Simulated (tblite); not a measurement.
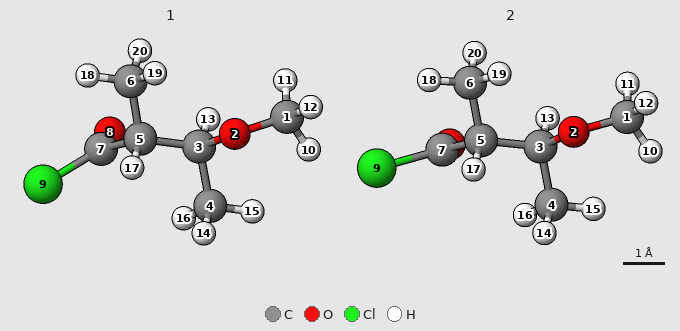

Two geometries of C₆H₁₁ClO₂, drawn at one scale. One is the start of a relaxation, the other its converged end. A ball-and-stick model, seen at a tilt.

Level of theory: GFN2-xTB geometry optimisation, gas phase (tblite 0.8.0). 

Which of the two is the end point?

Structure 2 is the relaxed one. The energy falls by 4.03 kcal/mol in 73 geometry steps. The atom that moves furthest after the best rigid fit is Cl9 (0.44 Å). By element the largest moves are Cl 0.44 Å, O 0.29 Å, H 0.18 Å, C 0.06 Å. Some distances before and after: C7–O8 1.221 → 1.185 Å, C5–C7 1.529 → 1.495 Å, C7–Cl9 1.744 → 1.772 Å, O2–C3 1.438 → 1.416 Å. Bond angles that change, for instance: C5–C7–O8 122.5° → 128.8°, O8–C7–Cl9 125.1° → 119.3°, O2–C3–C4 108.0° → 111.9°.
